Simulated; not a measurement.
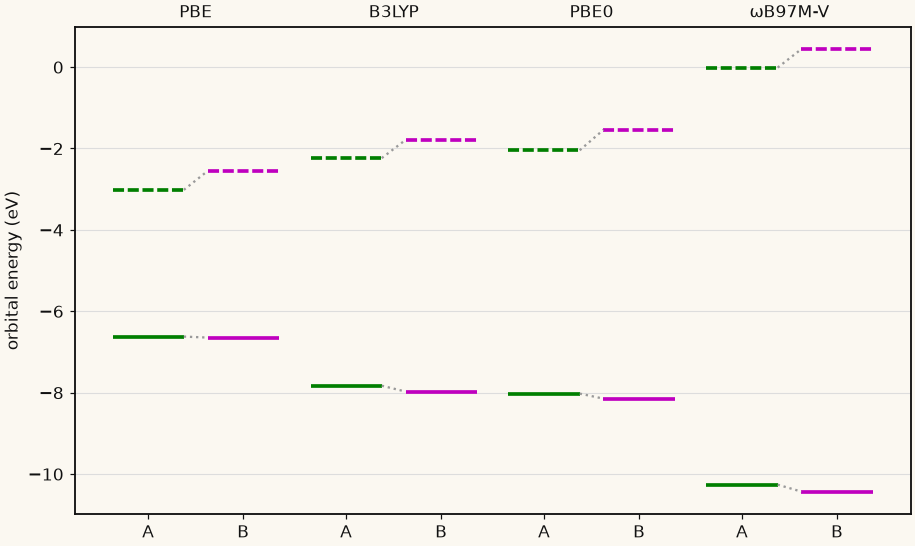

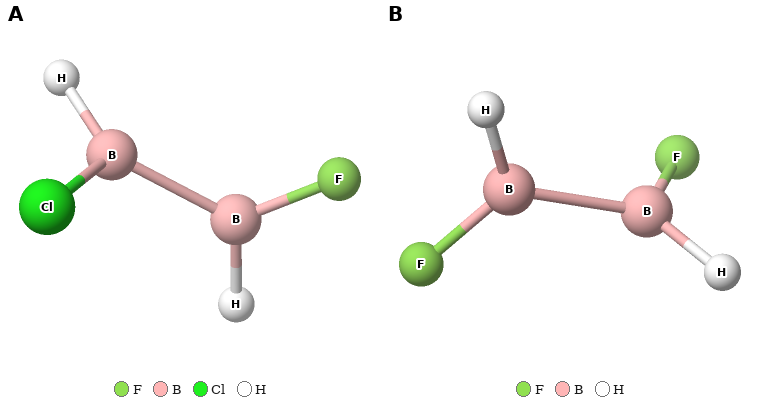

One change: A, B₂H₂ClF (SMILES FBBCl), becomes B, B₂H₂F₂ (SMILES FBBF). Cl on B is replaced by F. HOMO (solid) and LUMO (dashed) computed in def2-TZVPP at PBE0-D4/def2-TZVP geometries, both minima by their frequencies, gas phase. Empty levels above zero depend strongly on the basis.

What does the change do to HOMO and LUMO?

PBE: the HOMO falls by 0.02 eV, the LUMO rises by 0.46 eV, and the separation goes from 3.61 to 4.09 eV. B3LYP: the HOMO falls by 0.14 eV, the LUMO rises by 0.45 eV, and the separation goes from 5.59 to 6.18 eV. PBE0: the HOMO falls by 0.12 eV, the LUMO rises by 0.50 eV, and the separation goes from 5.98 to 6.61 eV. ωB97M-V: the HOMO falls by 0.17 eV, the LUMO rises by 0.45 eV, and the separation goes from 10.25 to 10.87 eV.

Do the functionals agree on the effect?

They agree on the direction for both levels; the HOMO shift lies between −0.17 and −0.02 eV and the LUMO shift between 0.45 and 0.50 eV, while the separations themselves differ by up to 6.8 eV between functionals.

Known limits of this run: one conformer of each flexible molecule.
